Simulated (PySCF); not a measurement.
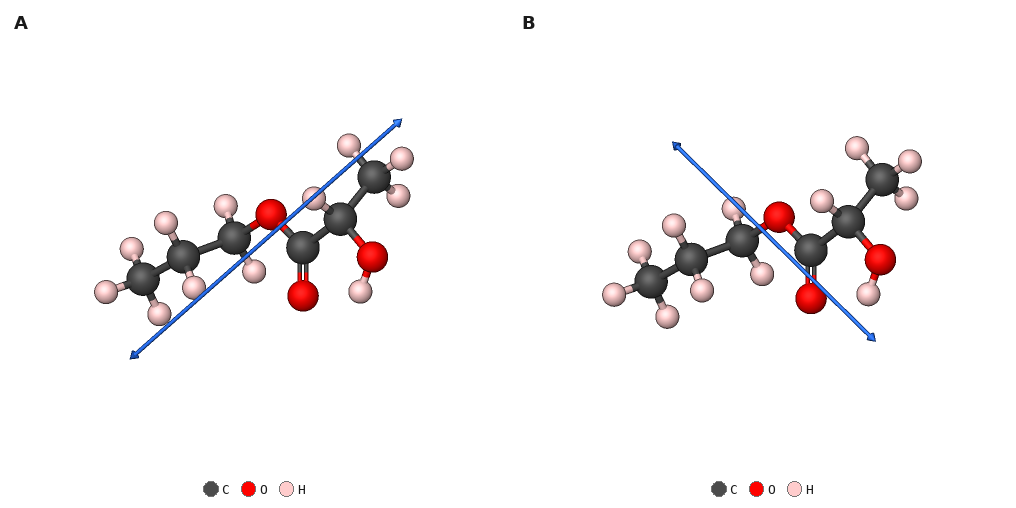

The double arrows show the directions of two transition dipoles from the ground state (lengths mean nothing). The computed structure is the end point of a PBE0-D3(BJ)/def2-SVP optimisation. No frequency run is at hand to confirm it as a minimum. Level of theory: TDDFT PBE0/def2-SVPD, vertical, gas phase, core orbitals frozen in the response (PySCF 2.14.0).

One belongs to singlet state 2 and one to singlet state 4. Which is which?

Answer. A: state 2, 6.55 eV (189 nm), oscillator strength 0.039, mainly HOMO → LUMO (weight 0.86).
B: state 4, 7.87 eV (157 nm), oscillator strength 0.061, mainly HOMO−2 → LUMO (weight 0.79).

Cost: the TDDFT PBE0/def2-SVPD run behind this (21 atoms in its input) took 14 min (wall time) on one thread of Arm Neoverse N1, with a peak memory of 1.2 GiB. The host was shared, so the time is rough.
